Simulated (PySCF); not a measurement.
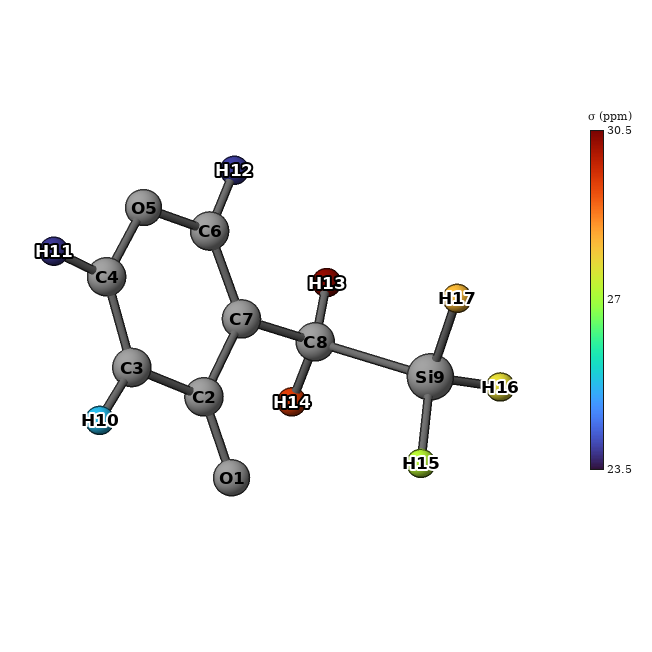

Atoms are coloured by their isotropic NMR shieldings (H only, the others grey). Geometry: an end point of a reaction path computed with GFN2-xTB. Method: GIAO PBE0/pcSseg-1 NMR shielding, non-relativistic, gas phase (PySCF 2.14.0).

**Which H atom is the most shielded (lowest chemical shift)?**

H13 (30.28 ppm).

**Which H atom is the least shielded (highest chemical shift)?**

H11 (23.91 ppm).

**How wide is the range of H shifts?**

6.37 ppm.

Give the isotropic NMR shieldings of the H atoms atom by atom.

```csv
atom,σ (ppm)
H10,25.27
H11,23.91
H12,23.96
H13,30.28
H14,29.42
H15,27.24
H16,27.74
H17,28.16
```

Timing: the PBE0/pcSseg-1 NMR shielding run behind this (17 atoms in its input) needed 29 s of wall time on one thread of Arm Neoverse V1, with a peak memory of 0.95 GiB. The host was shared with other jobs, which can slow a run.
